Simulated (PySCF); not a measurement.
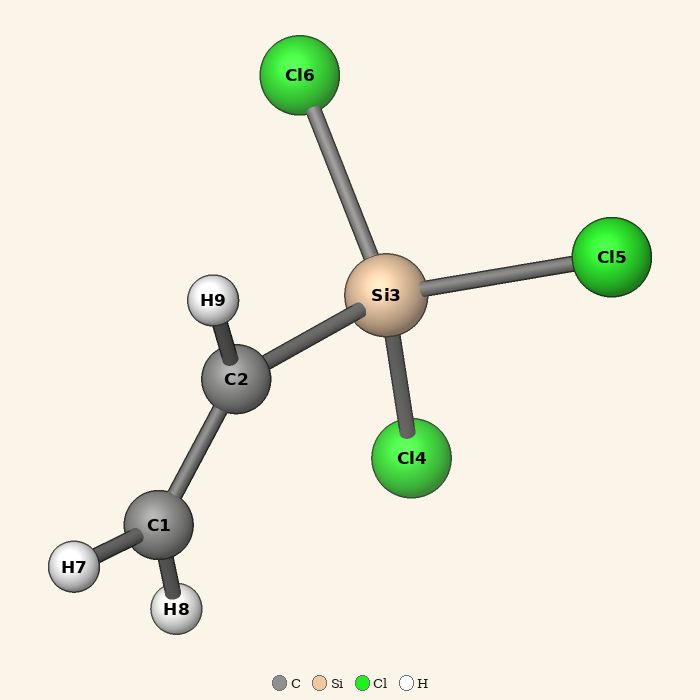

The computed structure is the end point of a GFN2-xTB optimisation. No frequency run is at hand to confirm it as a minimum. Method: B3LYP/pcJ-1 indirect spin-spin coupling, non-relativistic, gas phase (PySCF 2.14.0). Isotopes: 13C, 1H, 29Si.

Give the spin–spin coupling constants of these pairs, with the number of bonds between them: C1/H8, C2/H9, C1/H9, C2/H7, H7/H9.

```tsv
pair	bonds apart	J (Hz)
C1, H8	1	165.5
C2, H9	1	161.5
C1, H9	2	−5.5
C2, H7	2	−1.0
H7, H9	3	15.2
```

The geometry is semi-empirical. Around Si such bond lengths and angles can be off by a tenth of an ångström or more and by several degrees, and values that hang on the shape move with them.

Timing: the B3LYP/pcJ-1 indirect spin-spin coupling run behind this (9 atoms in its input) took 50 s of wall time on one thread (processor not recorded).
